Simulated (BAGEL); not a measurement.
**singlet CH3FSi: levels of theory compared**

Aim: a comparison of 5 runs (HF/STO-3G, HF/3-21G, B3LYP/def2-SVPD, PBE0/def2-SVPD, RI-MP2/def2-SVPD) of singlet CH3FSi. 

Program for the calculation: BAGEL 1.2.2.

3 further runs of the same task are left out: 1 that didn't finish, 2 set aside as unsound or not needed.

### 1 Starting point

CH3FSi has 6 atoms, charge 0, and is taken as a singlet. SMILES of the parent species: `F[C][SiH3]`. The shape is that of a GFN2-xTB optimisation. That shape belongs to the parent species and isn't relaxed for this state.

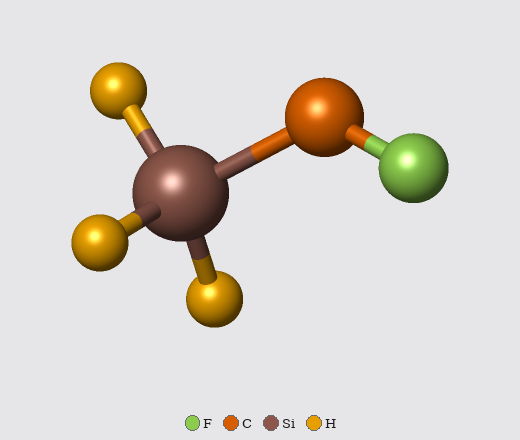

Viewed from a chosen angle; fluorine green, carbon orange, silicon brown, hydrogen amber.

### 2 A single-point energy at HF/STO-3G (density fitting with qzvpp-jkfit) (run 1)

The input, job.json:

```json
{ "bagel" : [

{
  "title" : "molecule",
  "basis" : "sto-3g",
  "df_basis" : "qzvpp-jkfit",
  "angstrom" : "true",
  "geometry" : [
    { "atom" : "F", "xyz" : [    0.224090,   -1.972460,    1.187430 ] },
    { "atom" : "C", "xyz" : [    0.716820,   -1.061660,    0.372510 ] },
    { "atom" : "Si", "xyz" : [   -0.092860,    0.468300,   -0.264490 ] },
    { "atom" : "H", "xyz" : [   -1.296310,    0.138890,   -1.040580 ] },
    { "atom" : "H", "xyz" : [    0.933630,    1.077090,   -1.098720 ] },
    { "atom" : "H", "xyz" : [   -0.485360,    1.349840,    0.843840 ] }
  ]
},
{
  "title" : "hf"
},
{
  "title" : "print",
  "file" : "orbitals.molden",
  "orbitals" : "true"
}

]}
```

The run is started by

```bash
$ BAGEL_NUM_THREADS=1 BAGEL job.json > job.out
```

The log of the run:

```text
* using 1 threads per process

  ===============================================================
  ===============================================================

  *** Geometry ***

  { "atom" : "F", "xyz" : [      0.423469,     -3.727409,      2.243917 ] },
  { "atom" : "C", "xyz" : [      1.354593,     -2.006247,      0.703942 ] },
  { "atom" : "Si", "xyz" : [     -0.175480,      0.884959,     -0.499814 ] },
  { "atom" : "H", "xyz" : [     -2.449671,      0.262464,     -1.966411 ] },
  { "atom" : "H", "xyz" : [      1.764305,      2.035405,     -2.076280 ] },
  { "atom" : "H", "xyz" : [     -0.917197,      2.550828,      1.594626 ] },

  Number of auxiliary basis functions:      334

  Since a DF basis is specified, we compute 2- and 3-index integrals:
    o Being stored without compression. Storage requirement is 0.001 GB

  Number of basis functions:       22
  Number of electrons      :       32

    * METHOD: MOLECULE                             0.06

  *** RHF ***

  === Nuclear Repulsion ===
    92.5014363361

      * DIIS with orbital gradients will be used.

  === RHF iteration (sto-3g) ===
      0       -422.59958164          0.01384990           0.01
      1       -422.63193922          0.00540105           0.01
      2       -422.63609270          0.00135198           0.01
[... 10 lines of this table left out ...]
     13       -422.63710061          0.00000000           0.01
    * SCF iteration converged.

    * Permanent dipole moment:
           (    0.490564,    -0.364716,     0.021576) a.u.

    * METHOD: HF                                   0.13

    * METHOD: PRINT                                0.00

  ===============================================================
```

It took 0.34 s on 1 thread of Arm Neoverse V2, shared host.

### 3 The energy at HF/3-21G (density fitting with qzvpp-jkfit) (run 2)

The input, calc.json:

```json
{ "bagel": [

{
  "title": "molecule",
  "basis": "3-21g",
  "df_basis": "qzvpp-jkfit",
  "angstrom": true,
  "geometry": [
    { "atom": "F", "xyz": [    0.224090,   -1.972460,    1.187430 ] },
    { "atom": "C", "xyz": [    0.716820,   -1.061660,    0.372510 ] },
    { "atom": "Si", "xyz": [   -0.092860,    0.468300,   -0.264490 ] },
    { "atom": "H", "xyz": [   -1.296310,    0.138890,   -1.040580 ] },
    { "atom": "H", "xyz": [    0.933630,    1.077090,   -1.098720 ] },
    { "atom": "H", "xyz": [   -0.485360,    1.349840,    0.843840 ] }
  ]
},
{ "title": "hf" },
{ "title": "print", "file": "orbitals.molden", "orbitals": true }

]}
```

The run is started by

```bash
$ BAGEL_NUM_THREADS=1 BAGEL calc.json > calc.out
```

The log of the run:

```text
* using 1 threads per process

  ===============================================================
  ===============================================================

  *** Geometry ***

  { "atom" : "F", "xyz" : [      0.423469,     -3.727409,      2.243917 ] },
  { "atom" : "C", "xyz" : [      1.354593,     -2.006247,      0.703942 ] },
  { "atom" : "Si", "xyz" : [     -0.175480,      0.884959,     -0.499814 ] },
  { "atom" : "H", "xyz" : [     -2.449671,      0.262464,     -1.966411 ] },
  { "atom" : "H", "xyz" : [      1.764305,      2.035405,     -2.076280 ] },
  { "atom" : "H", "xyz" : [     -0.917197,      2.550828,      1.594626 ] },

  Number of auxiliary basis functions:      334

  Since a DF basis is specified, we compute 2- and 3-index integrals:
    o Being stored without compression. Storage requirement is 0.004 GB

  Number of basis functions:       37
  Number of electrons      :       32

    * METHOD: MOLECULE                             0.06

  *** RHF ***

  === Nuclear Repulsion ===
    92.5014363361

      * DIIS with orbital gradients will be used.

  === RHF iteration (3-21g) ===
      0       -425.45377565          0.02216542           0.01
      1       -425.50227810          0.01457041           0.01
      2       -425.52109227          0.00199868           0.01
[... 13 lines of this table left out ...]
     16       -425.52302956          0.00000001           0.01
    * SCF iteration converged.

    * Permanent dipole moment:
           (    0.563266,    -0.642449,     0.171772) a.u.

    * METHOD: HF                                   0.23

    * METHOD: PRINT                                0.00

  ===============================================================
```

Run time: 0.46 s. Hardware: 1 thread of Arm Neoverse V2, shared host.

Runs 3 to 4 aren't shown in full; the table further down has their settings and results.

### 4 A single-point energy at RI-MP2/def2-SVPD (density fitting with qzvpp-jkfit) (run 5)

The input, calc.json:

```json
{ "bagel": [

{
  "title": "molecule",
  "basis": "def2-svpd.json",
  "df_basis": "qzvpp-jkfit",
  "angstrom": true,
  "geometry": [
    { "atom": "F", "xyz": [       0.224090,      -1.972460,       1.187430 ] },
    { "atom": "C", "xyz": [       0.716820,      -1.061660,       0.372510 ] },
    { "atom": "Si", "xyz": [      -0.092860,       0.468300,      -0.264490 ] },
    { "atom": "H", "xyz": [      -1.296310,       0.138890,      -1.040580 ] },
    { "atom": "H", "xyz": [       0.933630,       1.077090,      -1.098720 ] },
    { "atom": "H", "xyz": [      -0.485360,       1.349840,       0.843840 ] }
  ]
},

{ "title": "hf" },

{ "title": "mp2", "ncore": 7 }

]}
```

The basis set def2-SVPD is read from a file made from the Basis Set Exchange's data (not shown).

The run is started by

```bash
$ BAGEL_NUM_THREADS=1 BAGEL calc.json > calc.out
```

The log of the run:

```text
* using 1 threads per process

  ===============================================================
  ===============================================================

  *** Geometry ***

[... 30 lines left out ...]
    * SCF iteration converged.
[... 1 line left out ...]
    * Permanent dipole moment:
[... 2 lines left out ...]
    * METHOD: HF                                   0.60

  *** RHF ***

  === Nuclear Repulsion ===
    92.5014363361

      * DIIS with orbital gradients will be used.

  === RHF iteration (def2-svpd.json) ===
      0       -427.63224014          0.00000000           0.03
    * SCF iteration converged.

    * Permanent dipole moment:
           (    0.492820,    -0.581908,     0.162077) a.u.

  === DF-MP2 calculation ===

    * freezing 7 orbitals
    * 3-index integral transformation done
    * assembly done

      MP2 correlation energy:   -0.4080671114      0.02

      MP2 total energy:       -428.0403072541

    * METHOD: MP2                                  0.09

  ===============================================================
```

Wall time 0.95 s (1 thread of Arm Neoverse V2, shared host).

### 5 All runs side by side

```tsv
run	level	frozen core orbitals	energy (Eh)	dipole moment (D)	HOMO energy (eV)	LUMO energy (eV)	wall time
1	HF/STO-3G (density fitting with qzvpp-jkfit)	–	-422.637101	1.55	-5.87	6.71	0.34 s
2	HF/3-21G (density fitting with qzvpp-jkfit)	–	-425.523030	2.22	-8.98	1.51	0.46 s
3	B3LYP/def2-SVPD (density fitting with qzvpp-jkfit)	–	-428.910314	1.79	-5.81	-3.59	6.9 s
4	PBE0/def2-SVPD (density fitting with qzvpp-jkfit)	–	-428.613445	1.77	-6.00	-3.36	7.2 s
5	RI-MP2/def2-SVPD (density fitting with qzvpp-jkfit)	7	-428.040307	–	–	–	0.95 s
```

### 6 What came out

```
                                          quantity          value
                               run 5: total energy  -428.04031 Eh
run 5: correlation energy (7 core orbitals frozen)     -408.1 mEh
```

In words: Over runs 1, 2, 3, 4 the dipole moment (its size) runs from 1.55 D (HF/STO-3G) to 2.22 D (HF/3-21G). Over runs 1, 2, 3, 4 the HOMO–LUMO gap runs from 2.23 eV (B3LYP/def2-SVPD) to 12.58 eV (HF/STO-3G). The two ends differ in method and basis. Totals of different functionals can't be ranked against each other. In run 1 the basis is minimal, so the values are rough. All runs together took 16 s, the longest 7.2 s.
